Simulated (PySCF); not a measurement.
# C5H6F2: what the fields show

```xyz
13

F     2.0556   -0.5442   -1.6062
C     1.8493   -0.2743   -0.2676
C     0.4255    0.0709   -0.0229
C    -0.2520    1.1793    0.2796
C    -1.5940    0.4993    0.3199
C    -0.8232   -0.7806   -0.0922
F    -0.8942   -1.8069    0.8157
H     2.1366   -1.1809    0.2772
H     2.5089    0.5602   -0.0089
H     0.0282    2.2036    0.4412
H    -2.0395    0.4231    1.3093
H    -2.3358    0.8533   -0.3930
H    -1.0699   -1.2023   -1.0698
```

Geometry: GFN2-xTB.

All numbers below come from PySCF, PBE0/pcSseg-1, SCF density, gas phase, non-relativistic.

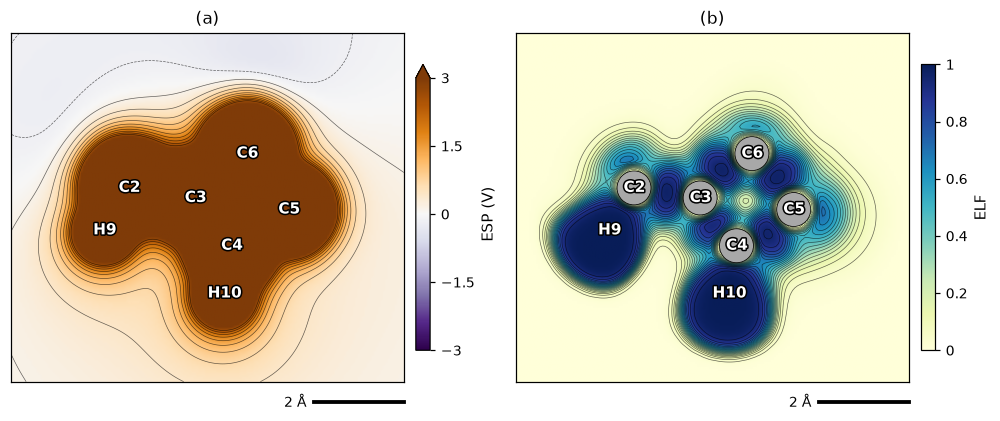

Figure 1. (a) molecular electrostatic potential; (b) electron localisation function on the plane of atoms C3, C6 and C5. Grey discs cover the atomic cores in the ELF map.

Q: Read the bonding off the picture.

A:
- The plane passes through C and H nuclei.
- C–C (1.33 Å): the ELF peaks at about 0.90 between the atoms: a short, multiple covalent bond.
- C–H (1.07 Å): the ELF climbs to about 1 towards the hydrogen, as it does in any bond to H: an ordinary covalent bond to hydrogen.
- C–C (1.49 Å): the ELF peaks at about 0.95 between the atoms: localised, covalent bonding.
- In this plane, outside the dense part of the molecule, the potential is most negative (−0.3 V) near F7, which lies off the plane.

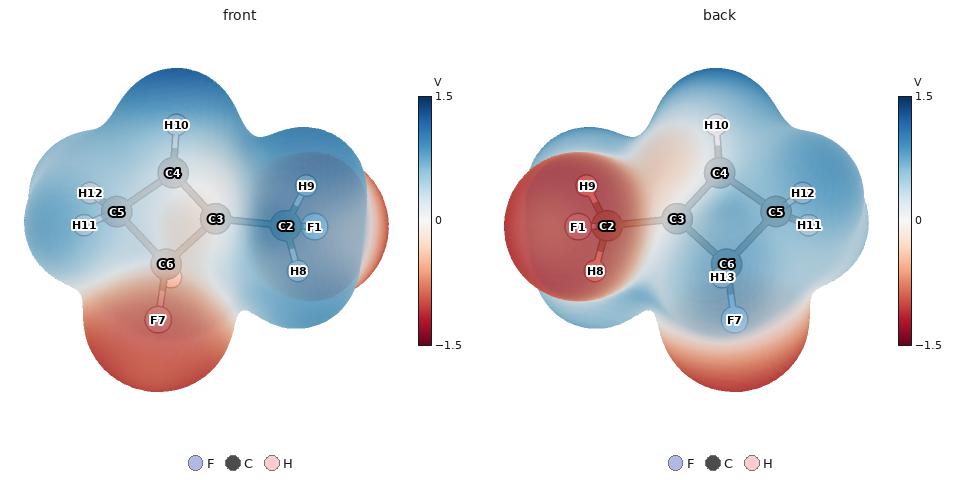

Figure 2. The electrostatic potential painted on the density surface at 0.002 e/bohr³, seen from the front and from behind; the colour scale runs from red (negative) to blue (positive).

Q: Where is the surface potential most negative and most positive?

A: The most negative region (about −1.1 V) lies over F1 and F7, the most positive (about +1.2 V) over H10.

Q: How polar is the molecule by this calculation?

A: Its dipole moment is 2.12 D.

The PBE0/pcSseg-1 NMR shielding run behind this (13 atoms in its input) needed 36 s of wall time on one thread of Arm Neoverse N1, with a peak memory of 0.7 GiB. The host was shared with other jobs.
